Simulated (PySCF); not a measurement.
# C8H8: a tour of settings

Which settings matter for C8H8 (`C1=CC2C3C=CC1C23`), and how do bad ones show?

Programs: PySCF 2.14.0, with density-fitted response routines of our own. Each step states its level of theory. These are calculated values for one molecule, in the gas phase or a continuum, unless marked as measured. Atoms count from 0, in the outputs and in this text.

## (1) The starting structure

16 atoms, charge 0, multiplicity 1; geometry from: GFN2-xTB.

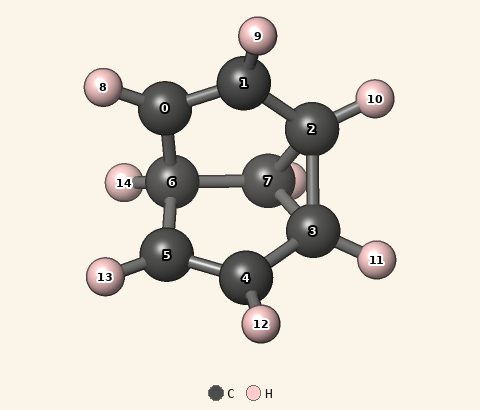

As it starts; carbon dark grey, hydrogen pink, atoms numbered.

## (2) Spin-spin couplings: wB97X-D/3-21G in acetonitrile

The job: settings as JSON, then the geometry in Å.

```
{"job": {"kind": "j", "xc": "wB97X-D", "basis": "3-21G", "solvent": "acetonitrile"}, "charge": 0, "multiplicity": 1}
C     -0.571141     0.485367    -1.391722
C      0.106113    -0.658390    -1.504398
C      0.109880    -1.384476    -0.236013
C      0.659408    -0.681209     1.041613
C      1.159489     0.688293     0.941623
C      0.221654     1.498407     0.448109
C     -1.001334     0.712439     0.038234
C     -0.802053    -0.649742     0.702551
H     -0.700245     1.235010    -2.152027
H      0.596160    -1.026672    -2.388480
H      0.198121    -2.460997    -0.237689
H      1.069618    -1.344929     1.788502
H      2.156761     0.967656     1.232632
H      0.325887     2.546271     0.229658
H     -1.962000     1.199419     0.184315
H     -1.573916    -1.117503     1.291684
```

Method: wB97X-D/3-21G indirect spin-spin coupling, non-relativistic, IEF-PCM acetonitrile.

Run with:

```sh
> OMP_NUM_THREADS=1 python probes_run.py task.json out
```

The driver reads the jobs from task.json and runs them one after another.

Standard output:

```text
coarse grid: 13648 points
cycle   1  E = -307.7451875618  dE =  2.044e+00  |g| = 2.357e-01  |ddm| = 4.363e+00
cycle   2  E = -307.7618968929  dE = -1.671e-02  |g| = 9.002e-02  |ddm| = 4.948e-01
cycle   3  E = -307.7639544387  dE = -2.058e-03  |g| = 3.654e-02  |ddm| = 1.665e-01
cycle   4  E = -307.7643137531  dE = -3.593e-04  |g| = 9.324e-03  |ddm| = 5.873e-02
cycle   5  E = -307.7643382355  dE = -2.448e-05  |g| = 2.459e-03  |ddm| = 1.475e-02
cycle   6  E = -307.7643421539  dE = -3.918e-06  |g| = 8.222e-04  |ddm| = 7.088e-03
final grid: 132640 points
cycle   7  E = -307.7813963871  dE = -1.388e-04  |g| = 6.206e-03  |ddm| = 5.172e-02
cycle   8  E = -307.7814038371  dE = -7.450e-06  |g| = 3.903e-03  |ddm| = 1.357e-02
cycle   9  E = -307.7814077193  dE = -3.882e-06  |g| = 4.200e-04  |ddm| = 7.814e-03
cycle  10  E = -307.7814077639  dE = -4.459e-08  |g| = 2.948e-04  |ddm| = 9.824e-04
cycle  11  E = -307.7814077864  dE = -2.248e-08  |g| = 4.149e-05  |ddm| = 3.407e-04
cycle  12  E = -307.7814077871  dE = -7.468e-10  |g| = 1.822e-05  |ddm| = 1.095e-04
converged SCF energy = -307.7814077871

Indirect spin-spin couplings (Hz)
  i      j    bonds     total        FC       PSO       DSO        SD
  0 C    1 C    1     57.641    63.957    -6.566     0.250         -
  0 C    2 C    2     -0.453    -0.181    -0.301     0.028         -
  0 C    3 C    3      3.026     2.862     0.182    -0.018         -
  0 C    4 C    3      1.962     1.946     0.011     0.006         -
  0 C    5 C    2     -8.740    -8.860     0.010     0.109         -
  0 C    6 C    1     32.541    33.022    -0.774     0.293         -
  0 C    7 C    2      2.069     2.314    -0.294     0.049         -
  0 C    8 H    1    113.415   112.303     0.055     1.057         -
  0 C    9 H    2     -1.261     0.333    -1.170    -0.424         -
  0 C   10 H    3      3.707     4.152     0.039    -0.484         -
  0 C   11 H    4      0.509     0.787     0.182    -0.460         -
  0 C   12 H    4     -1.364    -1.181     0.101    -0.284         -
  0 C   13 H    3      1.197     1.119     0.056     0.022         -
  0 C   14 H    2     -3.491    -3.336    -0.061    -0.094         -
  0 C   15 H    3      2.207     2.506     0.062    -0.361         -
  1 C    2 C    1     44.629    46.173    -1.834     0.290         -
  1 C    3 C    2     -3.556    -3.495    -0.074     0.014         -
  1 C    4 C    3      1.470     1.590    -0.144     0.024         -
  1 C    5 C    3      1.970     1.954     0.011     0.006         -
  1 C    6 C    2      1.355     1.553    -0.227     0.029         -
  1 C    7 C    2      0.710     0.839    -0.163     0.035         -
  1 C    8 H    2     -1.336     0.246    -1.159    -0.423         -
  1 C    9 H    1    111.485   110.156     0.289     1.040         -
  1 C   10 H    2     -1.628    -1.183    -0.270    -0.175         -
  1 C   11 H    3      0.918     1.163     0.147    -0.391         -
  1 C   12 H    4     -0.445    -0.303     0.054    -0.196         -
  1 C   14 H    3      4.085     4.489     0.051    -0.455         -
  1 C   15 H    3      0.456     0.787     0.072    -0.403         -
  2 C    3 C    1      6.979     6.990    -0.297     0.286         -
  2 C    4 C    2     -3.566    -3.505    -0.075     0.014         -
  2 C    5 C    3      3.025     2.861     0.181    -0.018         -
  2 C    6 C    2      0.953     1.096    -0.195     0.052         -
  2 C    7 C    1     14.588    15.031    -0.738     0.295         -
  2 C    8 H    3      7.199     7.619     0.069    -0.489         -
  2 C    9 H    2      2.775     3.199    -0.226    -0.198         -
  2 C   10 H    1    114.675   112.843     0.633     1.199         -
  2 C   11 H    2     -1.878    -1.907     0.100    -0.071         -
  2 C   12 H    3      0.748     0.956     0.090    -0.298         -
  2 C   13 H    4     -1.887    -1.665     0.182    -0.404         -
  2 C   14 H    3      0.907     1.189     0.140    -0.423         -
  2 C   15 H    2     -1.890    -1.734     0.074    -0.230         -
  3 C    4 C    1     44.512    46.055    -1.833     0.290         -
  3 C    5 C    2     -0.482    -0.209    -0.300     0.028         -
  3 C    6 C    2      0.951     1.094    -0.195     0.052         -
  3 C    7 C    1     14.619    15.064    -0.740     0.295         -
  3 C    8 H    4     -1.871    -1.650     0.183    -0.404         -
  3 C    9 H    3      0.748     0.957     0.090    -0.298         -
  3 C   10 H    2     -1.864    -1.894     0.100    -0.070         -
  3 C   11 H    1    114.660   112.828     0.632     1.199         -
  3 C   12 H    2      2.761     3.185    -0.225    -0.199         -
  3 C   13 H    3      7.189     7.609     0.069    -0.489         -
  3 C   14 H    3      0.896     1.178     0.140    -0.422         -
  3 C   15 H    2     -1.892    -1.735     0.074    -0.231         -
  4 C    5 C    1     57.625    63.942    -6.566     0.250         -
  4 C    6 C    2      1.374     1.572    -0.227     0.029         -
  4 C    7 C    2      0.692     0.820    -0.163     0.035         -
  4 C    9 H    4     -0.448    -0.306     0.054    -0.196         -
  4 C   10 H    3      0.921     1.166     0.146    -0.391         -
  4 C   11 H    2     -1.607    -1.163    -0.270    -0.174         -
  4 C   12 H    1    111.232   109.902     0.289     1.040         -
  4 C   13 H    2     -1.302     0.281    -1.160    -0.423         -
  4 C   14 H    3      4.078     4.482     0.050    -0.454         -
  4 C   15 H    3      0.453     0.785     0.072    -0.403         -
  5 C    6 C    1     32.549    33.031    -0.774     0.293         -
  5 C    7 C    2      2.074     2.318    -0.294     0.049         -
  5 C    8 H    3      1.191     1.114     0.056     0.022         -
  5 C    9 H    4     -1.366    -1.183     0.101    -0.284         -
  5 C   10 H    4      0.512     0.790     0.182    -0.460         -
  5 C   11 H    3      3.715     4.160     0.039    -0.484         -
  5 C   12 H    2     -1.251     0.343    -1.170    -0.424         -
  5 C   13 H    1    113.293   112.181     0.055     1.057         -
  5 C   14 H    2     -3.541    -3.386    -0.061    -0.094         -
  5 C   15 H    3      2.218     2.518     0.062    -0.361         -
  6 C    7 C    1     37.864    38.168    -0.618     0.314         -
  6 C    8 H    2      3.520     3.683    -0.007    -0.156         -
  6 C    9 H    3      5.400     5.770     0.105    -0.475         -
  6 C   10 H    3      2.025     2.333     0.146    -0.454         -
  6 C   11 H    3      2.019     2.327     0.145    -0.454         -
  6 C   12 H    3      5.390     5.761     0.105    -0.475         -
  6 C   13 H    2      3.456     3.619    -0.007    -0.156         -
  6 C   14 H    1    104.800   102.854     0.699     1.247         -
  6 C   15 H    2      0.927     1.056    -0.014    -0.116         -
  7 C    8 H    3      3.703     4.013     0.132    -0.442         -
  7 C    9 H    3      2.924     3.245     0.148    -0.468         -
  7 C   10 H    2     -1.746    -1.644     0.102    -0.204         -
  7 C   11 H    2     -1.749    -1.646     0.101    -0.204         -
  7 C   12 H    3      2.917     3.238     0.148    -0.469         -
  7 C   13 H    3      3.691     4.002     0.132    -0.442         -
  7 C   14 H    2     -2.420    -2.380    -0.008    -0.032         -
  7 C   15 H    1    117.033   115.308     0.479     1.246         -
  8 H    9 H    3      3.966     4.834    -0.004    -0.864         -
  8 H   10 H    4     -1.090     0.193     0.708    -1.992         -
  8 H   11 H    5     -0.581     0.505     0.758    -1.844         -
  8 H   12 H    5     -0.805    -0.040     0.412    -1.177         -
  8 H   13 H    4      0.651     0.454    -0.174     0.371         -
  8 H   14 H    3      1.843     2.112     0.217    -0.486         -
  8 H   15 H    4     -0.963     0.111     0.748    -1.821         -
  9 H   10 H    3      2.309     2.673     0.101    -0.466         -
  9 H   11 H    4     -0.923    -0.084     0.569    -1.408         -
  9 H   12 H    5     -0.517     0.061     0.296    -0.874         -
  9 H   13 H    5     -0.806    -0.041     0.413    -1.178         -
  9 H   14 H    4     -1.344    -0.121     0.739    -1.962         -
  9 H   15 H    4     -1.080     0.048     0.752    -1.879         -
 10 H   11 H    3      5.557     5.415    -0.082     0.225         -
 10 H   12 H    4     -0.920    -0.082     0.569    -1.407         -
 10 H   13 H    5     -0.587     0.499     0.758    -1.844         -
 10 H   14 H    4     -1.323    -0.238     0.777    -1.863         -
 10 H   15 H    3      3.856     4.210     0.205    -0.558         -
 11 H   12 H    3      2.310     2.674     0.101    -0.465         -
 11 H   13 H    4     -1.079     0.204     0.708    -1.992         -
 11 H   14 H    4     -1.318    -0.232     0.776    -1.862         -
 11 H   15 H    3      3.853     4.208     0.205    -0.560         -
 12 H   13 H    3      3.954     4.822    -0.005    -0.863         -
 12 H   14 H    4     -1.353    -0.129     0.739    -1.962         -
 12 H   15 H    4     -1.080     0.048     0.753    -1.881         -
 13 H   14 H    3      1.856     2.125     0.217    -0.486         -
 13 H   15 H    4     -0.959     0.115     0.748    -1.822         -
 14 H   15 H    3      5.235     5.337    -0.047    -0.055         -
```

It took 9.9 s on 1 thread of AMD EPYC 9R14, shared host.

The basis is not made for couplings: without tight functions at the nuclei these values are rough.

A choice of the couplings up to four bonds, sorted by the number of bonds, with means over like pairs; isotopes 13C, 1H:

```
   pair  bonds  J (Hz)  Fermi contact (Hz)  dihedral (°)
 C7–H15      1   117.0               115.3             –
 C2–H10      1   114.7               112.8             –
  C0–H8      1   113.4               112.2             –
  C1–H9      1   111.4               110.0             –
 C6–H14      1   104.8               102.9             –
  C0–C1      1    57.6                63.9             –
  C1–C2      1    44.6                46.1             –
  C6–C7      1    37.9                38.2             –
  C0–C6      1    32.5                33.0             –
  C0–C5      2    -8.7                -8.9             –
  C1–C3      2    -3.6                -3.5             –
 C0–H14      2    -3.5                -3.4             –
  C6–H8      2     3.5                 3.7             –
  C2–H9      2     2.8                 3.2             –
 C7–H14      2    -2.4                -2.4             –
  C0–C7      2     2.1                 2.3             –
 C2–H15      2    -1.9                -1.7             –
 C2–H11      2    -1.9                -1.9             –
  C2–H8      3     7.2                 7.6           177
H10–H11      3     5.6                 5.4             0
  C6–H9      3     5.4                 5.8          -175
H14–H15      3     5.2                 5.3             0
 C1–H14      3     4.1                 4.5          -145
  H8–H9      3     4.0                 4.8            -3
H10–H15      3     3.9                 4.2           -13
 C0–H10      3     3.7                 4.2           152
  C7–H8      3     3.7                 4.0           173
 C2–H13      4    -1.9                -1.7             –
 C0–H12      4    -1.4                -1.2             –
 H9–H14      4    -1.3                -0.1             –
H10–H14      4    -1.3                -0.2             –
 H8–H10      4    -1.1                 0.2             –
 H9–H15      4    -1.1                 0.0             –
```

The spin-dipole term was not solved, so all couplings lack that part.

(Part 1 of 2 ends here.)
